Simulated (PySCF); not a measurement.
## Geometry relaxation of H₂

H₂, computed with RKS PBE0-D4/def2-TZVP, density fitting (PySCF 2.14.0).

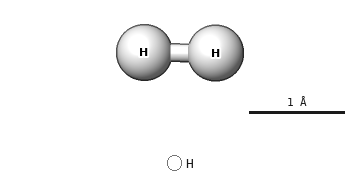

The starting structure (ball-and-stick view, seen on its broad side).

Input file:
```python
import json, numpy as np
from pyscf import gto, scf, dft, mp, cc
EV, BOHR = 27.211386245988, 0.529177210903
mol = gto.M(atom="""
H 0.836687 0.941754 -2.026661
H 0.562277 1.593441 -1.767314
""", basis="def2-tzvp", charge=0, spin=0, max_memory=8670, verbose=0)
def mean_field(mol, dm=None):
    mf = dft.RKS(mol, xc="pbe0").density_fit()
    mf.conv_tol = 1e-9; mf.grids.level = 4
    mf.kernel(dm0=dm)
    if not mf.converged: mf = mf.newton().run(mf.mo_coeff, mf.mo_occ)
    assert mf.converged
    return mf
def d4(mol):
    from pyscf.dispersion.dftd4 import DFTD4Dispersion
    real = gto.M(atom=[(mol.atom_pure_symbol(i), mol.atom_coord(i)) for i in range(2)], unit='B', charge=mol.charge, spin=None, basis='def2-svp', verbose=0)
    r = DFTD4Dispersion(real, xc="pbe0", atm=True).get_dispersion(grad=True); return r["energy"], r["gradient"]
def energy_and_gradient(mol, dm=None):
    mf = mean_field(mol, dm); e, g = d4(mol)
    return mf, (mf.e_tot + e) * EV, (mf.nuc_grad_method().kernel()[:2] + g) * EV / BOHR
out = {}
# rational-function steps on a BFGS-updated Hessian; the first Hessian (eV/A^2) comes from GFN2-xTB
H = np.load("h0.npy"); x = mol.atom_coords(unit="A").ravel(); dm = old = None; trust = 0.2; steps = []
for it in range(90):
    mol.set_geom_(x.reshape(-1, 3), unit="A"); mf, e, g = energy_and_gradient(mol, dm); g = g.ravel(); dm = mf.make_rdm1()
    print(f"relax step {it + 1}: E = {e:.6f} eV, largest force component {abs(g).max():.4f} eV/A", flush=True); steps.append([e, x.reshape(-1, 3).tolist(), (-g).reshape(-1, 3).tolist()])
    if abs(g).max() < 0.008: out['converged'] = True; break
    if old is not None:
        s, z = x - old[0], g - old[1]
        if s @ z > 1e-8: H = H + np.outer(z, z) / (s @ z) - np.outer(H @ s, H @ s) / (s @ H @ s)
        trust = max(0.03, trust / 2) if e > old[2] + 1e-4 else min(0.35, trust * 1.3)
    w, V = np.linalg.eigh(H); w = np.maximum(abs(w), 0.08); f = V.T @ g; M = np.diag(np.append(w, 0.0)); M[-1, :-1] = M[:-1, -1] = f
    dx = V @ (-f / (w - np.linalg.eigvalsh(M)[0])); big = np.linalg.norm(dx.reshape(-1, 3), axis=1).max(); dx *= min(1, trust / big)
    old = (x, g, e); x = x + dx
out.update(energy=e, forces=steps[-1][2], positions=steps[-1][1], steps=steps)
out['s2'] = mf.spin_square()[0]; out['nelec'] = mol.nelec
print(f"Total energy {out['energy']:.6f} eV, <S^2> {out['s2']:.4f}")
json.dump(out, open("out.json", "w"), default=float)
```

Command:
```bash
OMP_NUM_THREADS=4 python run.py
```

Output:
```
relax step 1: E = -31.789896 eV, largest force component 0.2176 eV/A
relax step 2: E = -31.790778 eV, largest force component 0.0341 eV/A
relax step 3: E = -31.790800 eV, largest force component 0.0008 eV/A
```

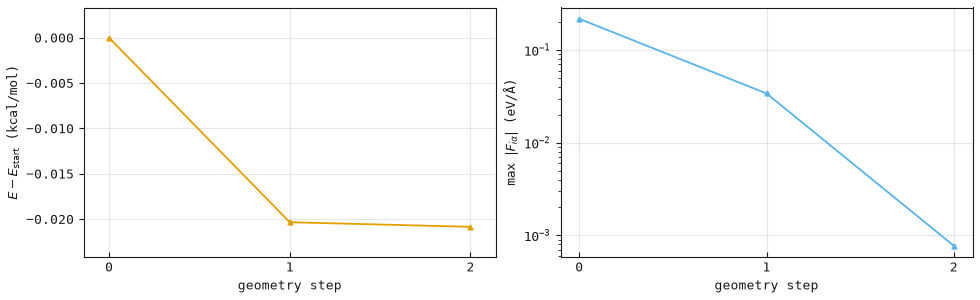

Progress of the relaxation, step by step (the first geometry is step 0 here and step 1 in the log). No atom moves by more than 0.005 Å after the best rigid fit. Among the contacts that change: H1–H2 0.753 → 0.746 Å. Over 2 geometry steps the energy falls by 0.02 kcal/mol. The largest force component goes from 0.22 to 0.00077 eV/Å. (Atoms are counted from 1 in the order of the input.)

```
Total energy -31.790800 eV, <S^2> 0.0000
```

Trajectory as extended XYZ (Å, eV, eV/Å), 3 frames, from step=1 to step=3:
```
2
Properties=species:S:1:pos:R:3:forces:R:3 step=1 energy=-31.78990
H     0.8367    0.9418   -2.0267   -0.0916   0.2176   0.0866
H     0.5623    1.5934   -1.7673    0.0916  -0.2176  -0.0866
2
Properties=species:S:1:pos:R:3:forces:R:3 step=2 energy=-31.79078
H     0.8352    0.9453   -2.0252    0.0143  -0.0341  -0.0136
H     0.5638    1.5899   -1.7687   -0.0143   0.0341   0.0136
2
Properties=species:S:1:pos:R:3:forces:R:3 step=3 energy=-31.79080
H     0.8354    0.9448   -2.0254   -0.0003   0.0008   0.0003
H     0.5636    1.5904   -1.7685    0.0003  -0.0008  -0.0003
```

Results in brief:

```json
{"quantity": "outcome", "value": "converged"}
{"quantity": "total energy", "value": "−31.7908 eV"}
{"quantity": "largest force (length of the vector) at the end", "value": "0.001 eV/Å"}
{"quantity": "hardware", "value": "4 threads of Arm Neoverse V1, 23 GiB of memory available, shared host"}
{"quantity": "wall time", "value": "1.1 s (CPU time 1.5 s)"}
{"quantity": "peak memory", "value": "0.17 GiB"}
```
